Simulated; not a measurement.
# Infrared and Raman spectrum of ZrSeS from first principles

A single layer of ZrSeS with a hexagonal cell, 3.0 Å from its lowest to its highest nuclei, with a = 3.685 Å in the plane. The modes were computed with PBEsol by linear response (a plane-wave cutoff of 420 eV and 12 × 12 × 1 k-points). Each line is drawn with a width of 10 cm⁻¹, chosen for the plot; the lines are those of transverse modes.

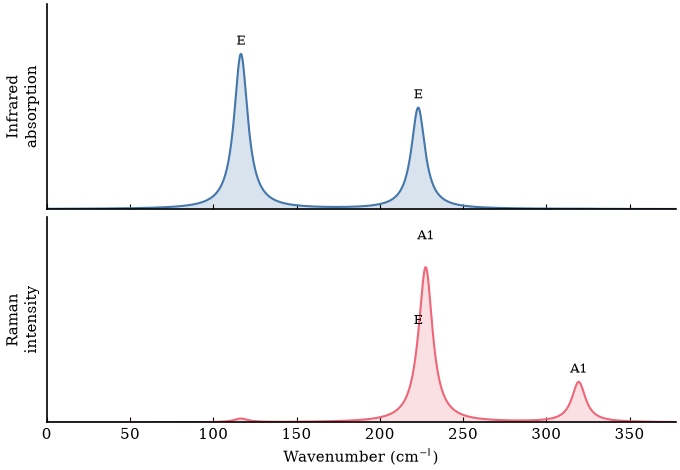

**At which wavenumber is the strongest infrared line?** 116.6 cm⁻¹.

**How many lines does the infrared spectrum show, counting those above 3 % of the strongest?** Two, although there are 6 optical modes at the zone centre.

**Is there a mode that shows in both spectra, and what does that say about the crystal?** Yes, at 117 and 223 cm⁻¹, so the crystal has no centre of inversion.

The run (DFPT phonons and Raman tensors, PBEsol, ZrSeS, 3 atoms, k-mesh 12×12×1, cutoff 420 eV) took 13 min on 4 threads of Arm Neoverse V1, shared host.
